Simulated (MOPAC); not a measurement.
# C3H7NO (propionamide) at PM3

What is the vertical ionisation energy of C3H7NO (propionamide) at PM3? 

The results are computed with MOPAC 23.2.5.

18 further runs of the same task are left out: 1 that didn't finish, 17 set aside as unsound or not needed.

### 1 Starting point

C3H7NO has 12 atoms, charge 0, and is taken as a singlet. SMILES: `CCC(N)=O`. Geometry: optimised at PM3. This is one conformer, not always the lowest.

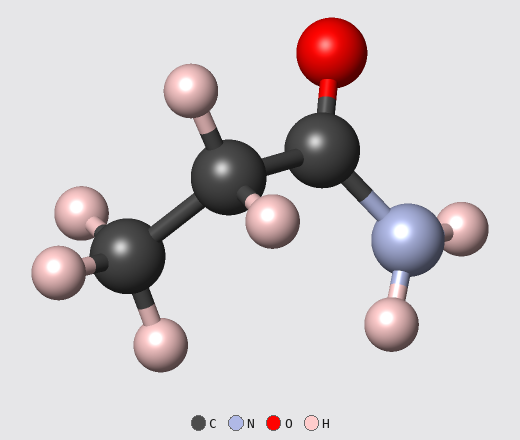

Viewed from a chosen angle; carbon dark grey, nitrogen light blue, oxygen red, hydrogen pink.

### 2 The harmonic vibrations at PM3

File c3h7no.mop:

```
FORCE THERMO(200,600,200) PM3 AUX(PRECISION=6) THREADS=1
job C3H7NO

C     -0.703941 +1     1.295110 +1    -0.189206 +1
C      0.275565 +1     0.503047 +1     0.648665 +1
C      0.845830 +1    -0.664980 +1    -0.130378 +1
N      0.059887 +1    -1.819771 +1    -0.272216 +1
O      1.974696 +1    -0.699350 +1    -0.604373 +1
H     -1.087458 +1     2.158298 +1     0.370166 +1
H     -0.236638 +1     1.680788 +1    -1.104804 +1
H     -1.571127 +1     0.692309 +1    -0.490929 +1
H     -0.210675 +1     0.140312 +1     1.576451 +1
H      1.103918 +1     1.159212 +1     0.983212 +1
H     -0.911737 +1    -1.751641 +1    -0.088951 +1
H      0.356248 +1    -2.534611 +1    -0.893116 +1
```

Launch:

```console
$ mopac c3h7no.mop
```

c3h7no.out:

```text
MOPAC v23.2.5
PM3 CALCULATION RESULTS
[...]
           Empirical Formula: C3 H7 N O  =    12 atoms
      MOLECULAR POINT GROUP   :   C1
[...]
 DIPOLE           X         Y         Z       TOTAL
 POINT-CHG.    -1.266    -1.162    -2.484     3.020
 HYBRID        -0.647     0.148    -0.245     0.707
 SUM           -1.913    -1.014    -2.729     3.483
          GRADIENT NORM =   0.00805
[...]
          ZERO POINT ENERGY      63.629 KCAL/MOL
[...]
 FREQUENCY            62.24         C  1 -- C  2         +25.2% (986.3%)      0.0%
[...]
 FREQUENCY           178.17         C  1 -- H  6         +31.2% (343.0%)      0.1%
[...]
 FREQUENCY          3084.77         C  1 -- H  7         +53.7% ( 75.6%)     97.6%
[...]
 FREQUENCY          3181.91         C  1 -- H  6         +36.7% ( 58.3%)     97.6%
[...]
 FREQUENCY          3466.26         N  4 -- H 12         +53.8% ( 75.7%)     97.8%
[...]
 FREQUENCY          3540.27         N  4 -- H 11         +54.6% ( 72.3%)     98.5%
[...]
   TEMP. (K)   PARTITION FUNCTION   H.O.F.    ENTHALPY  HEAT CAPACITY ENTROPY
                                   KCAL/MOL   CAL/MOLE    CAL/K/MOL  CAL/K/MOL
 298.00  VIB.     0.1572D+02                  2038.3895    14.8238    12.3142
         ROT.     0.8839D+05                   888.2803     2.9808    25.6141
         INT.     0.1389D+07                  2926.6698    17.8046    37.9283
         TRA.     0.6042D+27                  1480.4672     4.9680    38.7815
         TOT.                      -54.226    4407.1370    22.7726    76.7098
 200.00  VIB.     0.5244D+01                   859.1217     9.3096     7.5885
         ROT.     0.4860D+05                   596.1613     2.9808    24.4254
[...]
           FORCE CONSTANT IN CARTESIAN COORDINATES (Millidynes/A)
    ATOM   CHEMICAL       X               Y               Z
   NUMBER   SYMBOL  FORCE CONSTANT  FORCE CONSTANT  FORCE CONSTANT
      1       C        8.262552        8.324048        8.215019
      2       C        8.092891        8.160653        8.415711
      3       C        5.639795       10.294850       13.254047
      4       N        3.253889       10.399114        9.446660
      5       O        2.796946        3.903504        9.779663
      6       H        1.251289        4.869312        0.672922
      7       H        1.293141        1.805545        3.682129
      8       H        1.325163        1.567771        3.875710
      9       H        1.188424        1.744775        3.447190
     10       H        1.177484        1.687424        3.556689
[...]
 * JOB ENDED NORMALLY *
[...]
```

It took 0.18 s on 1 thread of Arm Neoverse V1, shared host.

### 3 The doublet cation: a single-point energy at PM3

File mol.mop:

```
PM3 DOUBLET 1SCF DISP CHARGE=1 AUX(PRECISION=6) THREADS=1


C     -0.703941 +1     1.295110 +1    -0.189206 +1
C      0.275565 +1     0.503047 +1     0.648665 +1
C      0.845830 +1    -0.664980 +1    -0.130378 +1
N      0.059887 +1    -1.819771 +1    -0.272216 +1
O      1.974696 +1    -0.699350 +1    -0.604373 +1
H     -1.087458 +1     2.158298 +1     0.370166 +1
H     -0.236638 +1     1.680788 +1    -1.104804 +1
H     -1.571127 +1     0.692309 +1    -0.490929 +1
H     -0.210675 +1     0.140312 +1     1.576451 +1
H      1.103918 +1     1.159212 +1     0.983212 +1
H     -0.911737 +1    -1.751641 +1    -0.088951 +1
H      0.356248 +1    -2.534611 +1    -0.893116 +1
```

Launch:

```console
$ mopac mol.mop
```

mol.out:

```text
MOPAC v23.2.5
PM3 CALCULATION RESULTS
[...]
           Empirical Formula: C3 H7 N O  =    12 atoms
      MOLECULAR POINT GROUP   :   C1
[...]
     SCF FIELD WAS ACHIEVED
[...]
                              SUM =        160.51349 KCAL/MOL = FINAL HEAT OF FORMATION
          TOTAL ENERGY            =       -910.76042 EV
          ELECTRONIC ENERGY       =      -3243.42940 EV
          CORE-CORE REPULSION     =       2332.66898 EV
          COSMO AREA              =        114.78 SQUARE ANGSTROMS
          COSMO VOLUME            =        100.31 CUBIC ANGSTROMS
          IONIZATION POTENTIAL    =         16.860749 EV
          ALPHA SOMO LUMO (EV)    =        -16.861 -5.806
          BETA  SOMO LUMO (EV)    =        -16.862 -8.805
          NO. OF ALPHA ELECTRONS  =         15
          NO. OF BETA  ELECTRONS  =         14
          MOLECULAR WEIGHT        =         73.0944         POINT GROUP:  C1
[...]
                             CARTESIAN COORDINATES
   1    C       -0.703941000     1.295110000    -0.189206000
   2    C        0.275565000     0.503047000     0.648665000
   3    C        0.845830000    -0.664980000    -0.130378000
   4    N        0.059887000    -1.819771000    -0.272216000
   5    O        1.974696000    -0.699350000    -0.604373000
   6    H       -1.087458000     2.158298000     0.370166000
   7    H       -0.236638000     1.680788000    -1.104804000
   8    H       -1.571127000     0.692309000    -0.490929000
   9    H       -0.210675000     0.140312000     1.576451000
  10    H        1.103918000     1.159212000     0.983212000
  11    H       -0.911737000    -1.751641000    -0.088951000
  12    H        0.356248000    -2.534611000    -0.893116000
[...]
              NET ATOMIC CHARGES AND DIPOLE CONTRIBUTIONS
  ATOM NO.   TYPE          CHARGE      No. of ELECS.   s-Pop       p-Pop
    1          C          -0.121244        4.1212     1.13731     2.98393
    2          C          -0.107018        4.1070     1.16176     2.94525
    3          C           0.082512        3.9175     1.25321     2.66428
    4          N           0.642707        4.3573     1.25243     3.10487
    5          O          -0.093657        6.0937     1.86838     4.22528
    6          H           0.095448        0.9046     0.90455
    7          H           0.072503        0.9275     0.92750
    8          H           0.036982        0.9630     0.96302
    9          H           0.092287        0.9077     0.90771
   10          H           0.126404        0.8736     0.87360
   11          H           0.086463        0.9135     0.91354
   12          H           0.086613        0.9134     0.91339
 DIPOLE           X         Y         Z       TOTAL
 POINT-CHG.    -2.905    -4.484     0.345     5.354
 HYBRID        -0.334    -0.443    -0.191     0.587
 SUM           -3.239    -4.927     0.153     5.898
[...]
                    (S**2)  =    0.801560
[...]
 * JOB ENDED NORMALLY *
[...]
```

It took 0.04 s on 1 thread of Arm Neoverse V1, shared host.

### 4 Summary of results

At PM3:

| quantity | value |
| --- | --- |
| run 2, PM3: heat of formation | -54.2 kcal/mol |
| run 2, PM3: lowest harmonic wavenumber | 62 cm⁻¹ |
| run 2, PM3: highest harmonic wavenumber | 3540 cm⁻¹ |
| run 2, PM3: zero-point energy | 266.2 kJ/mol |
| doublet cation: total energy | -33.46983 Eh |
| doublet cation: HOMO energy (over α and β) | -16.86 eV |
| doublet cation: LUMO energy (over α and β) | -8.80 eV |
| doublet cation: heat of formation | 160.5 kcal/mol |
| doublet cation: ⟨S²⟩ | 0.802 |
| vertical ionisation energy (to the doublet cation) | 9.312 eV |

What this shows: The vertical ionisation energy comes to 9.31 eV (215 kcal/mol). All 30 modes (run 2, PM3) are real, so the shape is a minimum at this level.
